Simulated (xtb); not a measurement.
C3H10Ge: molecular dynamics (part 1 of 2)

The run: molecular dynamics of C3H10Ge, SMILES [H][Ge]([H])([CH3])[CH2]C. Method and program: GFN1-xTB (xtb 6.7.1).

The geometry was optimised with GFN1-xTB.

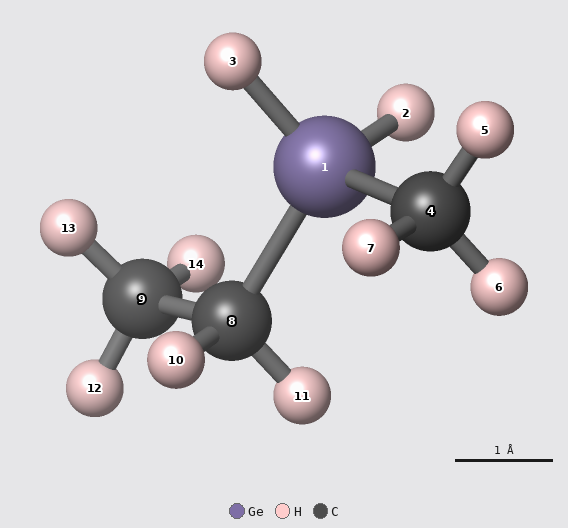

Figure 1. The starting structure (ball-and-stick view, seen at a tilt; atoms are numbered from 1 in the order of the input). Sticks mark near contacts. Bond lengths as drawn: C–C 1.53 Å, C–Ge 1.96 to 1.97 Å, C–H 1.09 to 1.10 Å and Ge–H 1.50 Å.

**Input (coord)**
```
$coord
      0.964100474262      1.387606996051      0.724747763316  ge
      1.102485118368      1.382939372524      3.547091524968  h
      3.656657845673      1.474685575874     -0.128010047682  h
     -0.871390510587      4.364832710877     -0.478006223224  c
     -0.034147351072      6.140419377575      0.164028227618  h
     -2.832756152598      4.332423907840      0.176897262526  h
     -0.916082533435      4.412869548965     -2.545045350123  h
     -0.723840694777     -1.683764874303     -0.523983259836  c
      0.555711761469     -4.165409912945      0.232322929761  c
     -0.853608187755     -1.580812595033     -2.594348304715  h
     -2.687568494443     -1.688904929362      0.152652076347  h
     -0.488531997738     -5.774077071055     -0.525702910610  h
      2.488183491034     -4.247480718538     -0.488683175828  h
      0.640787231599     -4.355365182992      2.286001692960  h
$end
```

**File detailed.inp**
```
$md
   temp=300
   time=0.2
   step=2
   dump=20
   hmass=1
   shake=0
   nvt=false
$end
```

Run on 1 thread of Intel Xeon @ 2.70GHz, 189 GiB of memory available, shared host.

Run as:
```bash
xtb coord --md --input detailed.inp --gfn 1 --chrg 0 --parallel 1 | tee xtb.out
```

**Log**
```
* xtb version 6.7.1
   ID    Z sym.   atoms
    1   32 ge     1
    2    1 h      2, 3, 5-7, 10-14
    3    6 c      4, 8, 9

           -------------------------------------------------
          |                Calculation Setup                |
           -------------------------------------------------

          program call               : xtb coord --md --input detailed.inp --gfn 1 --chrg 0 --parallel 1
          coordinate file            : coord
          omp threads                :                     1

           -------------------------------------------------
          |                 G F N 1 - x T B                 |
           -------------------------------------------------

      * Hamiltonian:
        H0-scaling (s, p, d)           1.850000    2.250000    2.000000
        zeta-weighting                 0.000000
      * Dispersion:
        s8                             2.400000
        a1                             0.630000
        a2                             5.000000
        s9                             0.000000
      * Repulsion:
        kExp                           1.500000
        rExp                           1.000000
      * Coulomb:
        alpha                          2.000000
        third order                    atomic
        anisotropic                    false
      * Halogen bond correction:
        rad-scale                      1.300000
        damping                        0.440000

          ...................................................
          :                      SETUP                      :
          :.................................................:
          :  # basis functions                  42          :
          :  # atomic orbitals                  41          :
          :  # shells                           29          :
          :  # electrons                        26          :
          :  # halogen bonds                     0          :
          :  max. iterations                   250          :
          :  Hamiltonian                  GFN1-xTB          :
          :  restarted?                      false          :
          :  GBSA solvation                  false          :
          :  PC potential                    false          :
          :  electronic temp.          300.0000000     K    :
          :  accuracy                    1.0000000          :
          :  -> integral cutoff          0.2500000E+02      :
          :  -> integral neglect         0.1000000E-07      :
          :  -> SCF convergence          0.1000000E-05 Eh   :
          :  -> wf. convergence          0.2000000E-04 e    :
          :  Broyden damping             0.4000000          :
          :  net charge                          0          :
          :  unpaired electrons                  0          :
          ...................................................

 iter      E             dE          RMSdq      gap      omega  full diag
   1    -13.4513483 -0.134513E+02  0.706E+00    7.32       0.0  T
   2    -13.4974530 -0.461047E-01  0.423E+00    5.22       1.0  T
   3    -13.3736951  0.123758E+00  0.276E+00    7.54       1.0  T
   4    -13.5485142 -0.174819E+00  0.654E-01    6.88       1.0  T
   5    -13.5567105 -0.819626E-02  0.968E-02    6.37       1.0  T
   6    -13.5567613 -0.508958E-04  0.780E-02    6.51       1.0  T
   7    -13.5568909 -0.129567E-03  0.140E-02    6.45       1.9  T
   8    -13.5568930 -0.213129E-05  0.620E-03    6.45       4.3  T
   9    -13.5568933 -0.272192E-06  0.512E-03    6.45       5.2  T
  10    -13.5568939 -0.566520E-06  0.562E-04    6.44      47.5  T
  11    -13.5568939 -0.724139E-08  0.297E-05    6.45     898.8  T
  12    -13.5568939 -0.185807E-10  0.401E-06    6.45    6668.1  T

   *** convergence criteria satisfied after 12 iterations ***

         #    Occupation            Energy/Eh            Energy/eV
      -------------------------------------------------------------
         1        2.0000           -0.6595379             -17.9469
       ...           ...                  ...                  ...
         7        2.0000           -0.5264427             -14.3252
         8        2.0000           -0.5256581             -14.3039
         9        2.0000           -0.5013136             -13.6414
        10        2.0000           -0.4873835             -13.2624
        11        2.0000           -0.4684345             -12.7468
        12        2.0000           -0.4573811             -12.4460
        13        2.0000           -0.4386394             -11.9360 (HOMO)
        14                         -0.2017756              -5.4906 (LUMO)
        15                         -0.1970558              -5.3622
        16                         -0.1769246              -4.8144
        17                         -0.1721909              -4.6856
        18                         -0.1593023              -4.3348
       ...                                ...                  ...
        41                          0.6222892              16.9334
      -------------------------------------------------------------
                  HL-Gap            0.2368638 Eh            6.4454 eV
             Fermi-level           -0.3202075 Eh           -8.7133 eV

 SCC (total)                   0 d,  0 h,  0 min,  0.019 sec
 SCC setup                      ...        0 min,  0.000 sec (  0.815%)
 Dispersion                     ...        0 min,  0.000 sec (  0.366%)
 classical contributions        ...        0 min,  0.000 sec (  0.143%)
 integral evaluation            ...        0 min,  0.004 sec ( 22.694%)
 iterations                     ...        0 min,  0.005 sec ( 28.847%)
 molecular gradient             ...        0 min,  0.009 sec ( 45.625%)
 printout                       ...        0 min,  0.000 sec (  1.399%)

         :::::::::::::::::::::::::::::::::::::::::::::::::::::
         ::                     SUMMARY                     ::
         :::::::::::::::::::::::::::::::::::::::::::::::::::::
         :: total energy             -13.389597889430 Eh    ::
         :: gradient norm              0.000026247990 Eh/a0 ::
         :: HOMO-LUMO gap              6.445392260941 eV    ::
         ::.................................................::
         :: SCC energy               -13.556893892591 Eh    ::
         :: -> electrostatic           0.015580670543 Eh    ::
         :: repulsion energy           0.171543928103 Eh    ::
         :: dispersion energy         -0.004247924942 Eh    ::
         :: halogen bond corr.         0.000000000000 Eh    ::
         :: add. restraining           0.000000000000 Eh    ::
         :: total charge               0.000000000000 e     ::
         :::::::::::::::::::::::::::::::::::::::::::::::::::::

           -------------------------------------------------
          |                Property Printout                |
           -------------------------------------------------

    * Orbital Energies and Occupations

         #    Occupation            Energy/Eh            Energy/eV
      -------------------------------------------------------------
         1        2.0000           -0.6595379             -17.9469
         2        2.0000           -0.6411800             -17.4474
         3        2.0000           -0.6173638             -16.7993
         4        2.0000           -0.5993789             -16.3099
         5        2.0000           -0.5486883             -14.9306
         6        2.0000           -0.5303460             -14.4314
         7        2.0000           -0.5264427             -14.3252
         8        2.0000           -0.5256581             -14.3039
         9        2.0000           -0.5013136             -13.6414
        10        2.0000           -0.4873835             -13.2624
        11        2.0000           -0.4684345             -12.7468
        12        2.0000           -0.4573811             -12.4460
        13        2.0000           -0.4386394             -11.9360 (HOMO)
        14                         -0.2017756              -5.4906 (LUMO)
        15                         -0.1970558              -5.3622
        16                         -0.1769246              -4.8144
        17                         -0.1721909              -4.6856
        18                         -0.1593023              -4.3348
        19                         -0.1443106              -3.9269
        20                         -0.1183733              -3.2211
        21                         -0.0828557              -2.2546
        22                         -0.0740839              -2.0159
        23                         -0.0719713              -1.9584
        24                         -0.0472340              -1.2853
       ...                                ...                  ...
        41                          0.6222892              16.9334
      -------------------------------------------------------------
                  HL-Gap            0.2368638 Eh            6.4454 eV
             Fermi-level           -0.3202075 Eh           -8.7133 eV

  Mulliken/CM5 charges         n(s)   n(p)   n(d)
     1ge    0.10178 -0.07673   1.415  2.138  0.346
     2h    -0.05047  0.01604   1.050  0.000  0.000
     3h    -0.05050  0.01602   1.050  0.000  0.000
     4c    -0.15569 -0.28834   1.048  3.108  0.000
     5h     0.05415  0.10597   0.946  0.000  0.000
     6h     0.05291  0.10502   0.947  0.000  0.000
     7h     0.05290  0.10502   0.947  0.000  0.000
     8c    -0.11229 -0.20648   1.064  3.049  0.000
     9c    -0.06548 -0.21427   1.008  3.058  0.000
    10h     0.04007  0.09520   0.960  0.000  0.000
    11h     0.04020  0.09533   0.960  0.000  0.000
    12h     0.02832  0.07942   0.972  0.000  0.000
    13h     0.03204  0.08388   0.968  0.000  0.000
    14h     0.03206  0.08390   0.968  0.000  0.000

Wiberg/Mayer (AO) data.
largest (>0.10) Wiberg bond orders for each atom
```

Time and hardware: the xtb run behind this (14 atoms in its input) took 2.1 s on one thread of Intel Xeon at 2.7 GHz. The machine was shared with other jobs, which can slow a run.
